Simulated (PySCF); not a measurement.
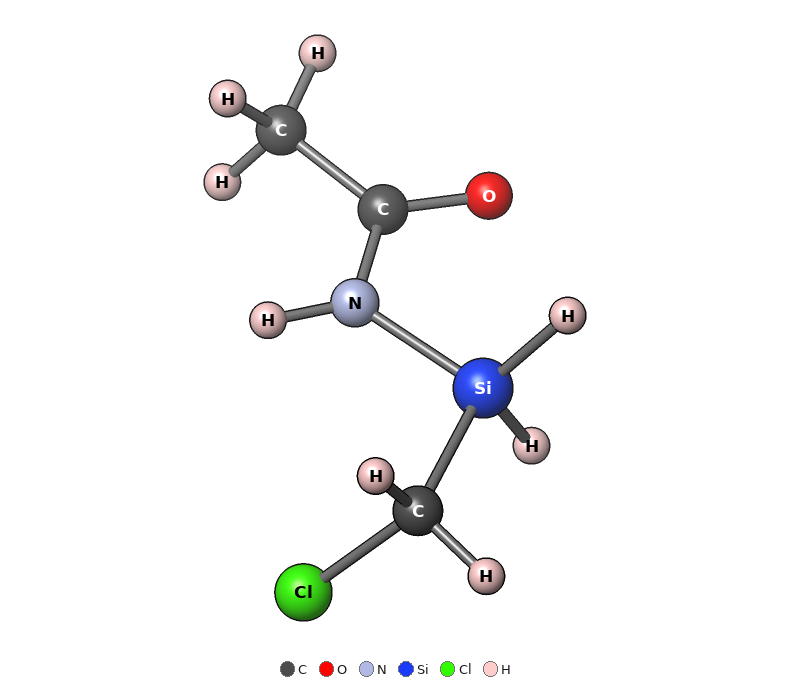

The geometry was computed by an optimisation with GFN2-xTB. No frequency run is at hand to confirm it as a minimum. Level of theory: PBE0/def2-SVPD, gas phase (PySCF 2.14.0). Excitations: vertical, linear response.

### Give the HOMO energy (Kohn–Sham orbital) at this level.

−7.80 eV.

### What is the brightest of the 6 lowest singlets?

7.11 eV.

### Estimate the lowest vertical singlet excitation.

5.82 eV.

### Give the LUMO energy (Kohn–Sham orbital) at this level.

0.08 eV.

The geometry is semi-empirical. Around Si such bond lengths and angles can be off by a tenth of an ångström or more and by several degrees, and values that hang on the shape move with them.

The TDDFT PBE0/def2-SVPD run behind this (15 atoms in its input) took 30 s of wall time on one thread of Intel Xeon Platinum 8488C, with a peak memory of 0.88 GiB. The host was shared with other jobs, which can slow a run.
